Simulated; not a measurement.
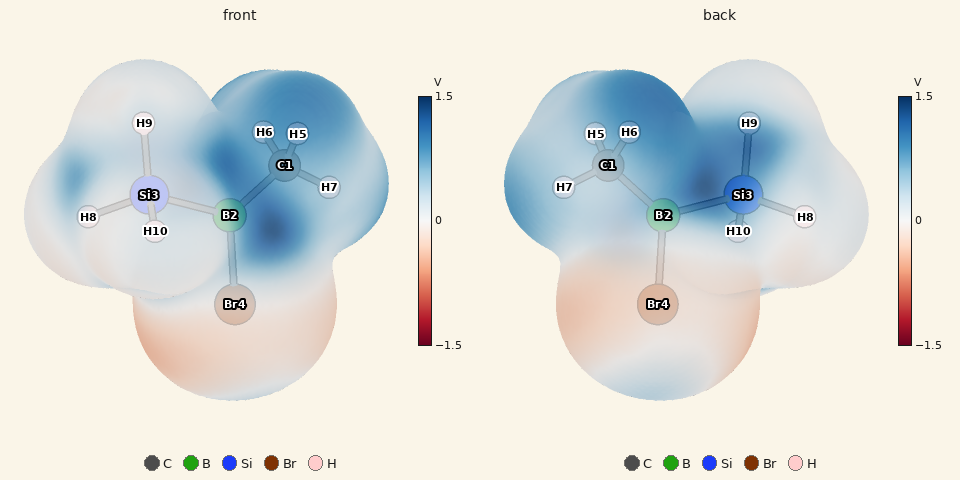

CH$_{6}$BBrSi. The electrostatic potential painted on the density surface at 0.002 e/bohr³, seen from the front and from behind; the colour scale runs from red (negative) to blue (positive).

Geometry: PBE0-D4/def2-TZVP.

Method: RKS PBE0-D4/def2-TZVPP.

```xyz
10

C    -0.5641    1.3916   -0.5247
B    -0.3911   -0.1482   -0.4684
Si    0.8314   -1.1460    0.7954
Br   -1.4170   -1.2540   -1.6607
H     0.3937    1.9099   -0.4140
H    -1.1461    1.6784    0.3640
H    -1.0901    1.7656   -1.4038
H     0.0897   -2.2255    1.5014
H     1.4511   -0.2493    1.8113
H     1.9258   -1.7738    0.0024
```

Describe the electrostatic potential map.

Answer. The most negative region (about −0.4 V, or −9 kcal/mol for a unit charge) lies over Br4, the most positive (about +1.3 V, or +30 kcal/mol for a unit charge) over B2. Br4 shows a σ-hole: about +0.4 V, or +9 kcal/mol for a unit charge at the tip opposite its bond, against about −0.3 V on its flanks.

Cost: the PBE0-D4/def2-TZVPP single point behind this (10 atoms in its input) took 1.1 s of wall time on 4 threads of AMD EPYC 9R45. The command was `dft run in.yaml --threads 4 --pin off --events-out ev --progress --plain --max-ram 10444MiB`. The host was shared, and the program was a development build.
